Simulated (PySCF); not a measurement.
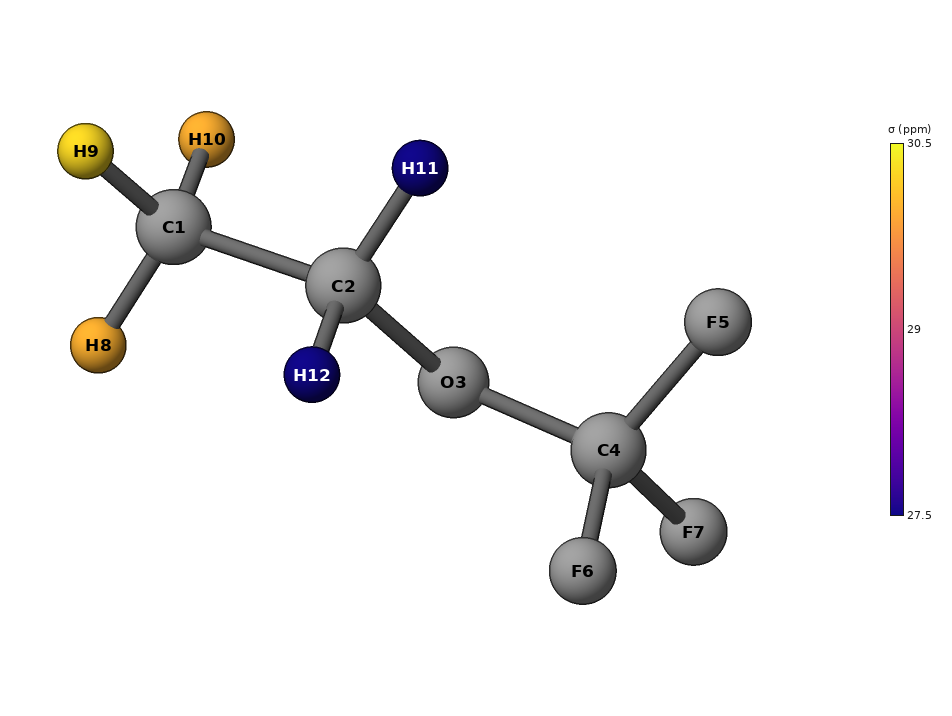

Atoms are coloured by their isotropic NMR shieldings (H only, the others grey). The computed structure is the end point of a PBE0-D3(BJ)/def2-SVP optimisation. No frequency run is at hand to confirm it as a minimum. Method: GIAO ωB97X-D/pcSseg-2 NMR shielding, non-relativistic, gas phase (PySCF 2.14.0).

List the isotropic NMR shieldings of the H atoms.

| atom | σ (ppm) |
| --- | --- |
| H8 | 29.97 |
| H9 | 30.28 |
| H10 | 29.97 |
| H11 | 27.52 |
| H12 | 27.52 |

Cost: the wB97X-D/pcSseg-2 NMR shielding run behind this (12 atoms in its input) took 80 s on one thread of Intel Xeon Platinum 8488C, with a peak memory of 1.4 GiB. The host was shared with other jobs, which can slow a run.
